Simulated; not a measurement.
H2OSi2

Input

```
crystal:
  periodic: [false, false, false]
  atoms:
    - {symbol: O, position_ang: [0.265638, -2.585874, 1.649192]}
    - {symbol: Si, position_ang: [-0.831171, -1.259750, 1.671349]}
    - {symbol: Si, position_ang: [1.274546, -1.517379, 0.752947]}
    - {symbol: H, position_ang: [0.605253, -0.264935, 1.775757]}
    - {symbol: H, position_ang: [-0.220172, -0.919036, 0.066853]}
basis:
  gaussian:
    orbitals: def2-TZVPD
output:
  forces: true
  orbitals: {seedname: orbitals}
hamiltonian:
  xc: {name: PBE0}
```

Run with:

```sh
dft run input.yaml --threads 1 --pin off --max-ram 2610MiB --events-out events.jsonl --progress --plain --runs-dir runs
```

Geometry: PBE0-D3(BJ)/def2-SVP.

These are results of an electronic-structure code, isolated molecule in a Gaussian basis; Kohn-Sham density functional theory, functional PBE0, not measurements.

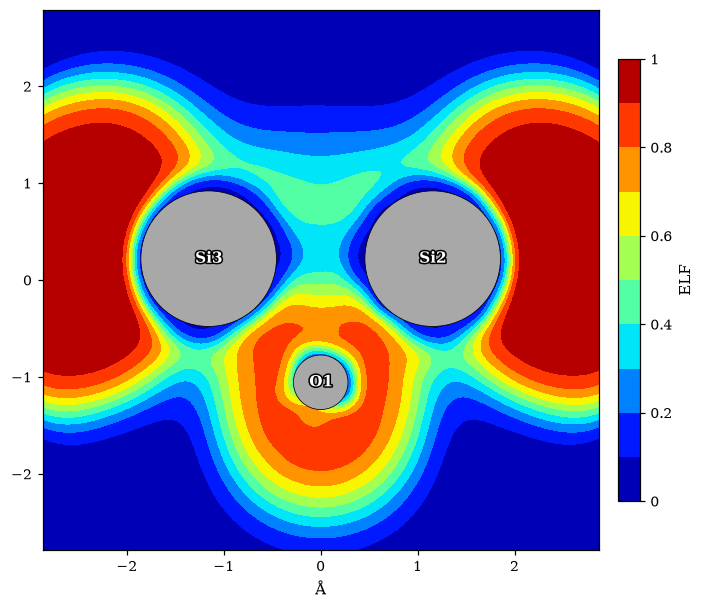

Figure 1. Electron localisation function on the plane of atoms Si2, O1 and Si3. Grey discs cover the atomic cores.

Describe what can be read from this map.

Answer. Atoms in the plane: O and Si.
Si–O (1.72 Å): the ELF peaks at about 0.85 between the atoms: a polar covalent bond.
Si–Si (2.31 Å): the ELF is about 0.35 at the midpoint.
The ELF also peaks beside O1, Si3 and Si2, away from the bonds: lone-pair regions.

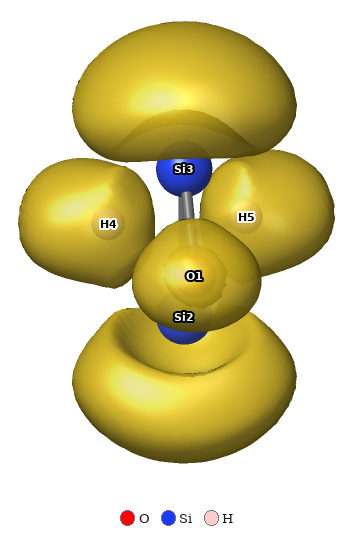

Figure 2. Isosurface of the electron localisation function at 0.75 (yellow), seen at an oblique angle. Core shells and regions of very low density are left out.

Describe the localisation domains.

Answer. The surface consists of two regions around hydrogen nuclei, two lobes on Si, pointing away from the bonds (lone pairs) and one region wrapped around O (its valence shell).

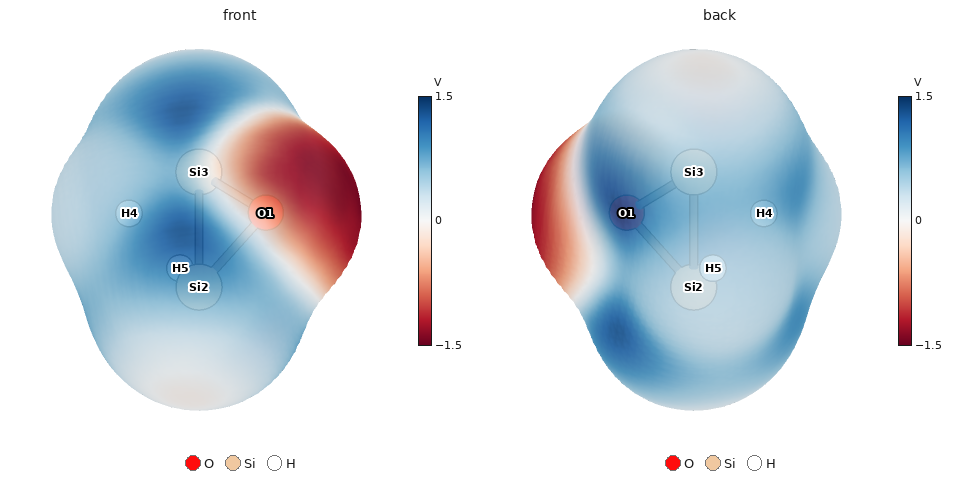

Figure 3. The electrostatic potential painted on the density surface at 0.002 e/bohr³, seen from the front and from behind; red is negative and blue positive.

Which sites attract a positive test charge, and which a negative one?

Answer. A positive charge is drawn to the negative regions and a negative charge to the positive ones. The most negative region (about −1.4 V, or −32 kcal/mol for a unit charge) lies over O1, the most positive (about +1.3 V, or +30 kcal/mol for a unit charge) over Si2 and Si3. O1 is a likely acceptor of a hydrogen bond.

Time and hardware: the run behind this (5 atoms in its input) needed 9.9 s of wall time on one thread of AMD EPYC (Zen 3). The host was shared, so the time is rough. The program was a development build.
